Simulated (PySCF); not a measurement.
C₄H₂F₅N (SMILES FC(F)(F)C(F)(F)C1=NC1)

```xyz
12

F     2.8271   -0.6151   -0.1292
C     1.7710    0.1628    0.0495
F     1.8162    1.1581   -0.8236
F     1.8013    0.6559    1.2779
C     0.4763   -0.6497   -0.1545
F     0.4843   -1.6764    0.7110
F     0.4825   -1.1410   -1.4028
C    -0.7631    0.1534    0.0511
N    -1.1226    1.2952    0.4072
C    -2.1999    0.2848    0.0403
H    -2.7993   -0.1130    0.8671
H    -2.7329    0.4579   -0.9018
```

Geometry: PBE0-D3(BJ)/def2-SVP.

Computed with PBE0/def2-SVPD, SCF density, gas phase in PySCF 2.14.0.

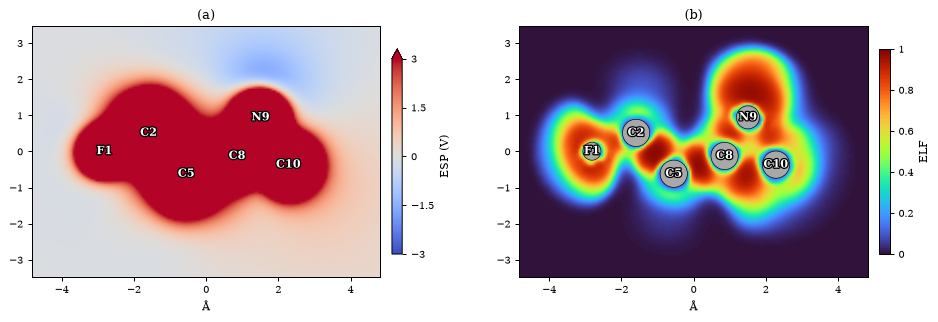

Figure 1. (a) molecular electrostatic potential; (b) ELF on the plane of atoms C8, N9 and C10. Grey discs cover the atomic cores in the ELF map.

What does the map show?

Answer. The plane passes through F, C and N nuclei. C–N (1.25 Å): the ELF peaks at about 0.85 between the atoms (a short, multiple covalent bond). C–F (1.32 Å): the ELF peaks at about 0.85 between the atoms: a shared but strongly polarised pair. C–C (1.44 Å): the ELF peaks at about 0.85 between the atoms: a covalent bond. C–C (1.49 Å): the ELF peaks at about 1 between the atoms (a shared electron pair). C–C (1.54 Å): the ELF peaks at about 1 between the atoms (a covalent bond). The ELF also peaks beside F1 and N9, away from the bonds: lone-pair regions. In this plane, outside the dense part of the molecule, the potential is most negative (−1.5 V) near N9.

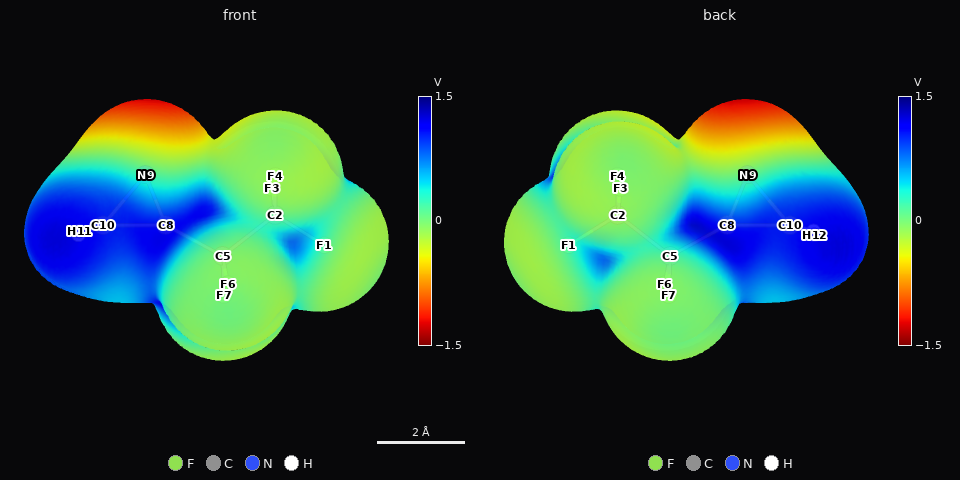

Figure 2. The electrostatic potential painted on the density surface at 0.002 e/bohr³, seen from the front and from behind; the colour scale runs from red (negative) to blue (positive).

Describe the electrostatic potential map.

Answer. The most negative region (about −1.2 V, or −28 kcal/mol for a unit charge) lies over N9, the most positive (about +1.2 V, or +28 kcal/mol for a unit charge) over the C and H atoms. N9 is a likely acceptor of a hydrogen bond.

What dipole moment does the calculation give?

Answer. Its dipole moment is 1.88 D.

Timing: the TDDFT PBE0/def2-SVPD run behind this (12 atoms in its input) took 94 s of wall time on one thread of Arm Neoverse N1, with a peak memory of 0.96 GiB. The host was shared with other jobs, which can slow a run.
